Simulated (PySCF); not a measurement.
**Single-point calculation, with input and output: C3H2O**

C3H2O, computed with PBE/6-311+G**, RKS (PySCF 2.14.0).

The geometry comes from this level: PBE0-D4/def2-TZVP.

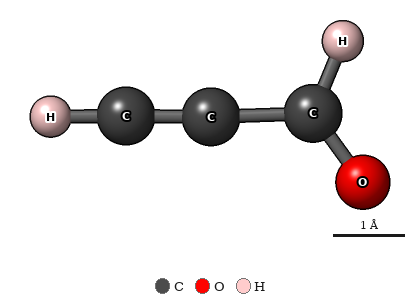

Figure 1. The structure (ball-and-stick view, seen at a tilt).

**Summary**

| quantity | value |
| --- | --- |
| outcome | converged |
| total energy | −190.478992 hartree |
| basis functions | 100 |
| HOMO | −6.53 eV |
| LUMO | −3.28 eV |
| dipole moment | 2.93 D |
| hardware | 1 thread of Arm Neoverse V1, 24 GiB of memory available, shared host |
| wall time | 18 s |
| peak memory | 0.49 GiB |

**The input (input.py)**
```python
# C#CC=O
from pyscf import gto, dft

mol = gto.M(
    atom='''
C   -0.362100   1.068300  -1.031800
C   -0.096200   0.205600  -0.238600
C    0.272800  -0.794900   0.734400
O   -0.319100  -1.829900   0.889400
H   -0.613300   1.822400  -1.741500
H    1.160000  -0.535700   1.342000
''',
    basis='6-311+g**',
    max_memory=1860,
    verbose=3,
    charge=0,
)

mf = dft.RKS(mol, xc='pbe')
mf.grids.level = 5
mf.conv_tol = 1e-10
mf.kernel()
if not mf.converged:
    mf = mf.newton().run(mf.mo_coeff, mf.mo_occ)

etot = mf.e_tot
print('E(%s) = %.9f' % ('PBE', etot))
```

Launch command:
```bash
OMP_NUM_THREADS=1 python input.py
```

**What the program printed**
```
[file] SyntaxWarning: invalid escape sequence '\W'
  S = {(paw_set(r)[0], bool(re.search(r"spin_orbit\W+true|paw_fr", str((r.get("files") or {}).get("input") or "")) or re.search("(?i)spin.orbit\W+(value\W+)?(true|yes)|value\W+spin-orbit", json.dumps(r.get("inputs"), default=str)))) for r in records}
converged SCF energy = -190.478991505563
E(PBE) = -190.478991506
```

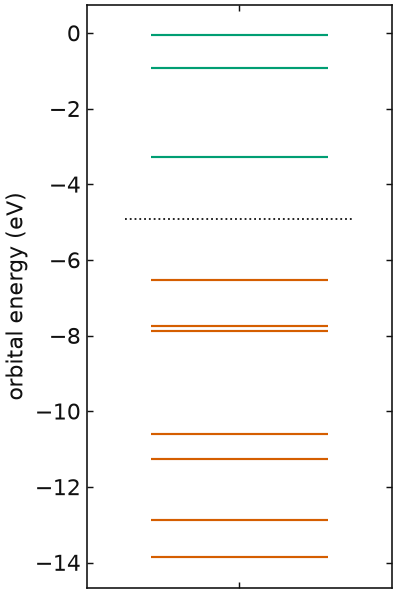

Figure 2. Orbital energies near the frontier; the dotted line parts filled from empty levels, and levels within 0.02 eV of each other stand side by side. Highest filled −6.53 eV, lowest empty −3.28 eV, 3.25 eV apart.
